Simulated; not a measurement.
# Layer-resolved density of states of Si(111)-(1x1)-I, top site, H below

The density of states of Si(111)-(1x1)-I, top site, H below, projected onto the atoms of each layer (PBE, 12 × 12 k-points in the plane). Symbols along the top name the layers, the dashed line is the valence edge. The brightest or darkest 1 % of values share one colour.

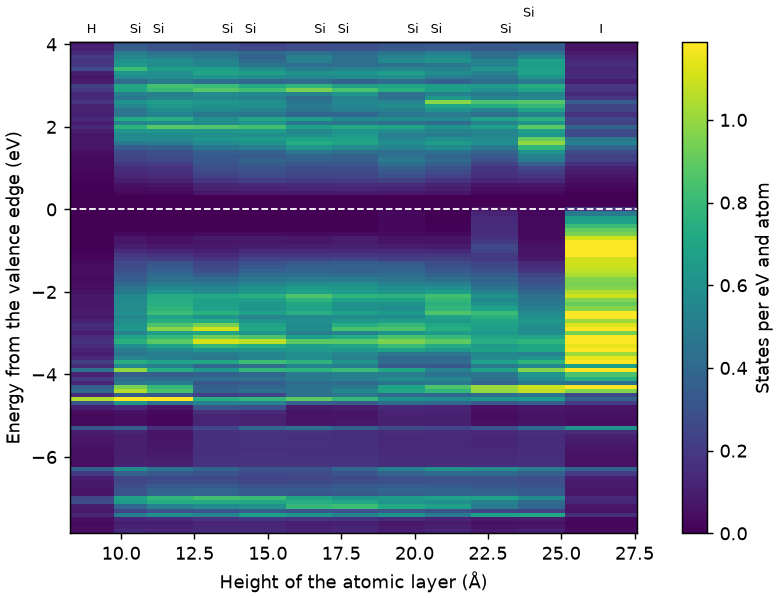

On this mesh of k-points the gap is 0.35 eV, and no layer has states in it. In the top 1 eV of the valence band the I layer at 26.4 Å has the most states per atom (0.89 per eV), in the lowest 1 eV of the conduction band the Si layer at 20.0 Å (0.26). Only some of the empty bands were computed, so the map stops below the last of them and may lack states near its top. Spin–orbit coupling is left out.

The run (SCF, bands and DOS, PBE, Si10HI, 12 atoms, k-mesh 12×12×1, cutoff 420 eV) took 61 s on 4 threads of Arm Neoverse V2, shared host.
